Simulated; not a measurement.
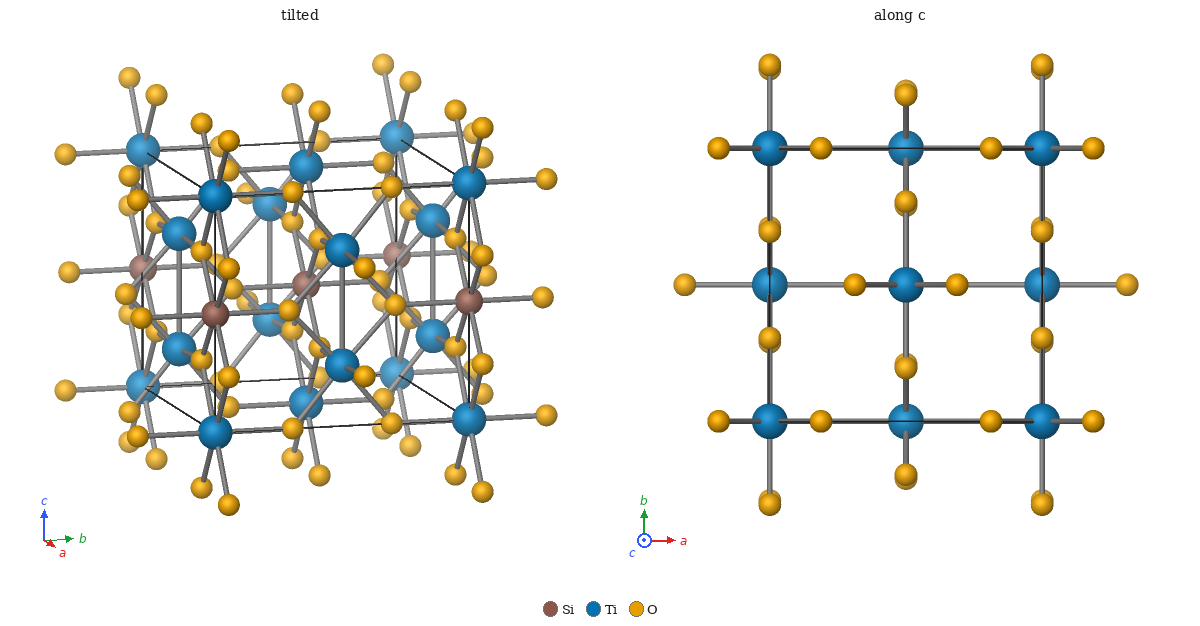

Figure: ball-and-stick view slightly off an axis and along the c axis. The box is the conventional unit cell; atoms on or close to its faces, edges and corners are drawn wherever they repeat. Some atoms of the next cells are drawn as well.

Ti3SiO8, space group Cmmm (No. 65), a = 6.341 Å, b = 6.357 Å, c = 5.787 Å, α = 90.00°, β = 90.00°, γ = 90.00°. Starting structure: a structure type filled with these elements by a generator (whether the compound takes this form wasn't checked). Earlier steps of the study, as a rule a relaxation of our own, may have changed the cell and positions, so they can lie some per cent off the listed ones. It went into a calculation with the program.

This one geometry was computed with an electronic-structure code (DFT, plane waves, PAW) at four levels of theory: PBE, PBE0, HSE06 and r2SCAN. It was relaxed beforehand with r2SCAN.

Which level gives the highest pressure at this volume, and what does that say about its equilibrium volume?

Answer. Highest: PBE (6.1 GPa), which points to the largest equilibrium volume. Lowest, with the smallest volume: PBE0 (-2.8 GPa) and HSE06 (-2.7 GPa). Levels within 0.5 GPa of each other can't be told apart.

How does the band gap change with the level of theory?

Answer. PBE: a gap of 1.61 eV, direct; r2SCAN: a gap of 1.97 eV, indirect, though the smallest direct gap is only 3 meV larger; HSE06: a gap of 3.15 eV, direct; PBE0: a gap of 3.92 eV, direct.

Collect the results in a table.

Answer.
| level | cutoff (eV) | k-mesh of the run's cell | gap (eV) | pressure (GPa) |
| --- | --- | --- | --- | --- |
| PBE | 420 | 6×6×4 | 1.61 | 6.1 |
| PBE0 | 420 | 4×4×4 | 3.92 | -2.8 |
| HSE06 | 420 | 4×4×4 | 3.15 | -2.7 |
| r2SCAN | 500 | 6×6×4 | 1.97 | 0.0 |

Gaps are taken on the k-mesh, the band path or extra points of each run.

Wall-clock times with 12 atoms in the input: PBE band structure, 5.3 s; r2SCAN single point, 6.1 s; PBE0 single point, 51 s; HSE06 single point, 58 s. They ran on one NVIDIA H100 GPU, with 2 threads of AMD EPYC 7R13 (Zen 3). This isn't a like-for-like benchmark. The hosts were shared, and the program was a development build.
